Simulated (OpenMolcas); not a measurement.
CH5BSi: single-point calculation (part 2 of 2)

CH5BSi; SOS-MP2/ANO-RCC-VDZP, RHF, DKH2 (OpenMolcas 26.06). The geometry: force field.

### What the program printed, continued
```
 *****************************************************************************************************************************
 *                                             SCF/KS-DFT Program, Final results                                             *
 *                                                       Final Results                                                       *
 *****************************************************************************************************************************

::    Total SCF energy                               -354.9388102324
      One-electron energy                            -668.2811949873
      Two-electron energy                             223.0135953666
      Nuclear repulsion energy                         90.3287893884
      Kinetic energy (interpolated)                   359.2484412449
      Virial theorem                                    0.9880037586
      Total spin, S(S+1)                                0.0000000000
      Total spin, S                                     0.0000000000
      Max non-diagonal density matrix element           0.0000025433
      Max non-diagonal Fock matrix element              0.0000008532

      All orbitals with orbital energies smaller than  E(LUMO)+0.5 are printed

++    Molecular orbitals:
      -------------------

      Title: SCF orbitals

      Molecular orbitals for symmetry species 1: a

          Orbital            1         2         3         4         5         6         7         8         9        10
          Energy          -68.9117  -11.2124   -7.6026   -6.1313   -4.2111   -4.2090   -4.2087   -0.9830   -0.6945   -0.6203
          Occ. No.          2.0000    2.0000    2.0000    2.0000    2.0000    2.0000    2.0000    2.0000    2.0000    2.0000

          Orbital           11        12        13        14        15        16        17        18        19        20
          Energy           -0.5946   -0.5486   -0.4831   -0.4190   -0.2973    0.0849    0.0935    0.1166    0.1488    0.1528
          Occ. No.          2.0000    2.0000    2.0000    2.0000    2.0000    0.0000    0.0000    0.0000    0.0000    0.0000

          Orbital           21        22        23        24        25        26        27        28        29        30
          Energy            0.1709    0.2138    0.2433    0.3166    0.3269    0.3783    0.4337    0.4521    0.4565    0.5068
          Occ. No.          0.0000    0.0000    0.0000    0.0000    0.0000    0.0000    0.0000    0.0000    0.0000    0.0000

          Orbital           31        32
          Energy            0.5613    0.5645
          Occ. No.          0.0000    0.0000

--

++    Molecular charges:
      ------------------

      Mulliken charges per centre and basis function type
      ---------------------------------------------------

                B1      C2      SI3     H4      H5      H6      H7      H8
      1s       2.0010  1.9987  2.0000  1.0958  0.9685  0.9531  1.0834  1.0806
      2s       1.1140  0.9795  1.9943 -0.0138  0.0083  0.0045 -0.0020 -0.0013
      2px      0.4783  1.0768  1.9997  0.0112  0.0188  0.0218  0.0081  0.0103
      2pz      0.3390  0.9987  1.9995  0.0071  0.0305  0.0161  0.0094  0.0147
      2py      0.9227  0.9845  1.9997  0.0116  0.0148  0.0229  0.0127  0.0034
      3s       0.0027 -0.0178  0.9337  0.0000  0.0000  0.0000  0.0000  0.0000
      3px     -0.0058 -0.0162  0.8694  0.0000  0.0000  0.0000  0.0000  0.0000
      3pz     -0.0058 -0.0233  0.8168  0.0000  0.0000  0.0000  0.0000  0.0000
      3py     -0.0066 -0.0207  0.7130  0.0000  0.0000  0.0000  0.0000  0.0000
      4s       0.0000  0.0000 -0.0253  0.0000  0.0000  0.0000  0.0000  0.0000
      3d2+     0.0226  0.0095  0.0800  0.0000  0.0000  0.0000  0.0000  0.0000
      3d1+     0.0307  0.0137  0.0798  0.0000  0.0000  0.0000  0.0000  0.0000
      3d0      0.0162  0.0084  0.0291  0.0000  0.0000  0.0000  0.0000  0.0000
      3d1-     0.0148  0.0112  0.0957  0.0000  0.0000  0.0000  0.0000  0.0000
      3d2-     0.0244  0.0180  0.0630  0.0000  0.0000  0.0000  0.0000  0.0000
      4px      0.0000  0.0000 -0.0092  0.0000  0.0000  0.0000  0.0000  0.0000
      4pz      0.0000  0.0000 -0.0095  0.0000  0.0000  0.0000  0.0000  0.0000
      4py      0.0000  0.0000  0.0105  0.0000  0.0000  0.0000  0.0000  0.0000
      Total    4.9482  6.0210 13.6403  1.1119  1.0409  1.0184  1.1116  1.1077

      N-E      0.0518 -0.0210  0.3597 -0.1119 -0.0409 -0.0184 -0.1116 -0.1077

      Total electronic charge=   30.000000

      Total            charge=   -0.000000
--

++    Static properties:
      ------------------

      LoProp Charges per center

                   B1       C2       SI3      H4       H5       H6       H7       H8
      Nuclear      5.0000   6.0000  14.0000   1.0000   1.0000   1.0000   1.0000   1.0000
      Electronic  -5.0281  -6.5362 -13.5189  -0.9851  -0.8674  -0.8731  -1.0966  -1.0945

      Total       -0.0281  -0.5362   0.4811   0.0149   0.1326   0.1269  -0.0966  -0.0945
--

++    Natural Bond Order analysis
      ---------------------------
      Based on LoProp computed density
      -------------------------------------------------------------------------------------
      Atom A       Atom B       Bond Order
      -------------------------------------------------------------------------------------
      NBO located      0.993 non-bonded electrons on atom B1
      NBO located      0.998 non-bonded electrons on atom C2
      NBO located      1.005 non-bonded electrons on atom SI3
      NBO located      1.000 non-bonded electrons on atom SI3
      NBO located      0.998 non-bonded electrons on atom SI3
      NBO located      0.999 non-bonded electrons on atom SI3
      NBO located      0.999 non-bonded electrons on atom SI3
      The remaining   10.874 electrons are to be considered as diffuse
--

++    Molecular properties:
      ---------------------

      Charge (e):
                      =   -0.0000
      Dipole Moment (debye):
      Origin of the operator (angstrom)=    0.1500   -0.2381    0.0190
                   X=  5.3681E-01               Y=  5.7829E-01               Z=  7.5484E-01           Total=  1.0920E+00
      Quadrupole Moment (debye*angstrom):
      Origin of the operator (angstrom)=    0.1500   -0.2381    0.0190
                  XX= -2.8091E+01              XY=  1.4364E-01              XZ= -1.4565E+00              YY= -2.8521E+01
                  YZ= -9.8122E-01              ZZ= -2.7456E+01
      In traceless form (debye*angstrom)
                  XX= -1.0218E-01              XY=  2.1545E-01              XZ= -2.1847E+00              YY= -7.4716E-01
                  YZ= -1.4718E+00              ZZ=  8.4934E-01
--

--- Stop Module: scf /rc=_RC_ALL_IS_WELL_ ---
--- Module scf spent 2 seconds ---

--- Start Module: mbpt2 ---

                                               &MBPT2

                       available to each process: 1.9 GB of memory, 1 thread

WARNING!
Default frozen orbitals as non valence orbitals is overwritten by user input.
Default values:   4

      Cartesian coordinates in angstrom:
      -----------------------------------------------------
      No.  Label        X            Y            Z
      -----------------------------------------------------
       1   B1        -0.89370000   0.20670000  -0.56350000
       2   C2         0.14370000   0.78820000   0.42790000
       3   SI3        0.58100000  -0.89040000   0.07610000
       4   H4        -1.84520000   0.41160000  -1.22510000
       5   H5        -0.24670000   0.96460000   1.43140000
       6   H6         0.81060000   1.57630000  -0.01830000
       7   H7         0.04810000  -1.96310000   0.90570000
       8   H8         1.49440000  -1.15110000  -1.09000000
      -----------------------------------------------------
      Nuclear repulsion energy =   90.32878939

      Contents of RUNFILE file:
      -------------------------

      Symmetry species                           1
                                                 a
      Number of basis functions                 71
      Frozen occupied orbitals                   6
      Active occupied orbitals                   9
      Active external orbitals                  56
      Deleted external orbitals                  0

      Reference numbers of frozen occupied orbitals according to the original input sequence
      symmetry species 1                        1  2  3  4  5  6

      Energies of the active occupied orbitals

      symmetry species 1                    -4.208663     -0.982959     -0.694484     -0.620303     -0.594568
                                            -0.548581     -0.483135     -0.418953     -0.297255

      Energies of the active external orbitals

      symmetry species 1                     0.084950      0.093462      0.116559      0.148758      0.152846
                                             0.170906      0.213840      0.243288      0.316553      0.326949
                                             0.378301      0.433737      0.452091      0.456526      0.506780
                                             0.561317      0.564461      0.621979      0.637767      0.652195
                                             0.717700      0.725139      0.742373      0.761846      0.849690
                                             0.917975      0.950038      0.982107      1.029487      1.079810
                                             1.106248      1.114586      1.194255      1.308845      1.338238
                                             1.425818      1.443852      1.515417      1.649204      1.728873
                                             1.819821      1.836410      1.885705      1.902263      1.935341
                                             2.016276      2.082940      2.165384      2.180030      2.339321
                                             2.375833      2.446880      2.562237      2.890898      3.038877
                                             3.620113

      ********************************************************************************************************
      *                                               Results                                                *
      ********************************************************************************************************

       Opposite-Spin (OS) scaling factor    =        1.3000000000
       SCF energy                           =     -354.9388102324 a.u.
       SOS 2nd-order correlation energy     =       -0.3344764652 a.u.

       Total SOS-MP2 energy                 =     -355.2732866975 a.u.

::    Total MBPT2 energy                             -355.2732866975

       Zeroth-order energy (E0)             =     -131.9252148658 a.u.

       Shanks-type energy S1(E)             =     -355.2737890998 a.u.

--- Stop Module: mbpt2 /rc=_RC_ALL_IS_WELL_ ---

.##################.
.# Happy landing! #.
.##################.

    Timing: Wall=13.49 User=12.62 System=0.86
```

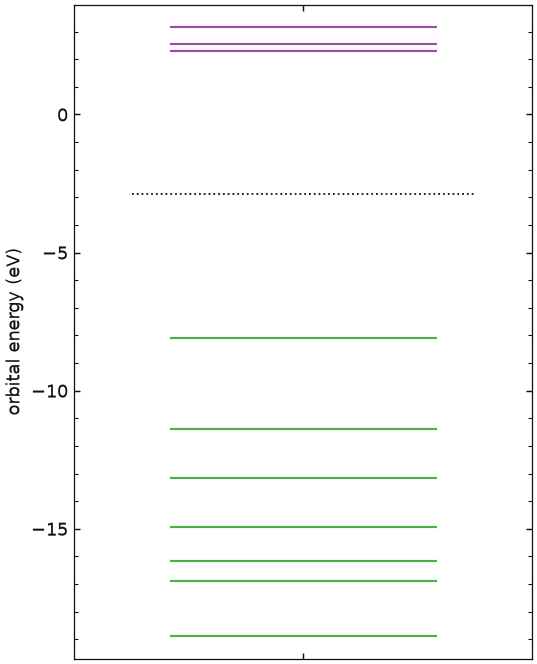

Fig. 1: Orbital energies near the frontier (SCF reference); the dotted line parts filled from empty levels, and levels within 0.02 eV of each other stand side by side. Highest filled −8.09 eV, lowest empty 2.31 eV, 10.40 eV apart.

This output came from the following input.

### Input file
```
&gateway
 coord
 8
 angstrom
 B       -0.893700       0.206700      -0.563500
 C        0.143700       0.788200       0.427900
 Si       0.581000      -0.890400       0.076100
 H       -1.845200       0.411600      -1.225100
 H       -0.246700       0.964600       1.431400
 H        0.810600       1.576300      -0.018300
 H        0.048100      -1.963100       0.905700
 H        1.494400      -1.151100      -1.090000
 basis
 ANO-RCC-VDZP
 group
 NoSym

&seward
 high

&scf
 prorbitals
 1 1

&mbpt2
 sosmp2
 frozen
 6
```

Launched with:
```bash
export MOLCAS_MEM=1860
pymolcas job.inp > job.log
```

### Results in brief

| quantity | value |
| --- | --- |
| outcome | converged |
| total energy | −355.273287 hartree |
| SCF energy | −354.938810 hartree |
| correlation energy | −0.334476 hartree |
| basis functions | 71 |
| HOMO of the SCF reference | −8.09 eV |
| LUMO of the SCF reference | 2.31 eV |
| hardware | 1 thread of Arm Neoverse V1, 24 GiB of memory available, shared host |
| wall time | 14 s |
| peak memory | 0.099 GiB |

Settings noted for this run: frozen set to 6 (from 7).
